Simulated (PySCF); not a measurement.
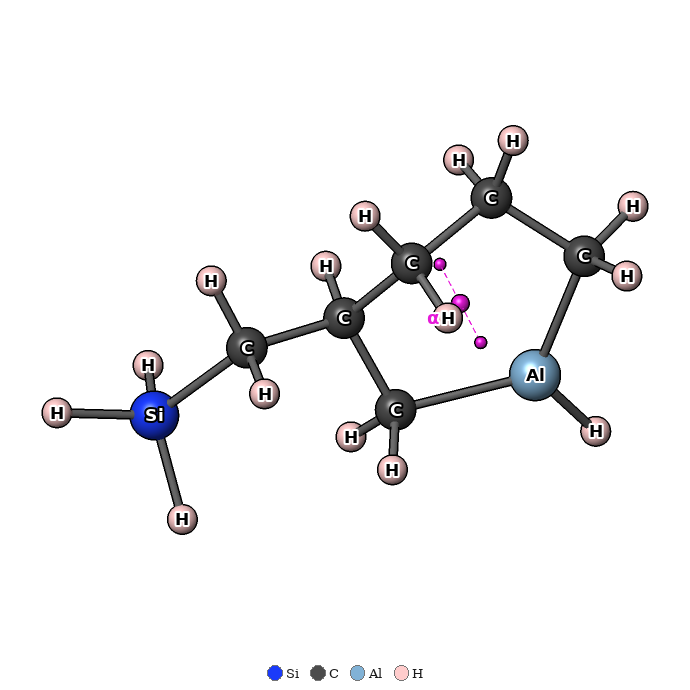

The small points mark where nucleus-independent chemical shifts (NICS) were computed: at the centre of each lettered ring and 1 Å above and below it. The geometry was computed by an optimisation with GFN2-xTB. No frequency run is at hand to confirm it as a minimum. Method: GIAO PBE0/pcSseg-1 NMR shielding, non-relativistic, gas phase (PySCF 2.14.0).

Give NICS(0), NICS(1) and the out-of-plane component NICS(1)zz for each ring (means of the two sides).

```csv
ring,members,NICS(0),NICS(1),NICS(1)zz
α,C5Al,−0.6,−1.7,3.7
```

Values in ppm.

Question. What do the values say about the ring currents?

Answer. Ring α: weak, as in a non-aromatic ring. NICS is one index among several.

The geometry is semi-empirical. Around Al, Si such bond lengths and angles can be off by a tenth of an ångström or more and by several degrees, and values that hang on the shape move with them.

Timing: the PBE0/pcSseg-1 NMR shielding run behind this (23 atoms in its input) took 87 s on one thread of Arm Neoverse N1, with a peak memory of 0.95 GiB. The host was shared, so the time is rough.
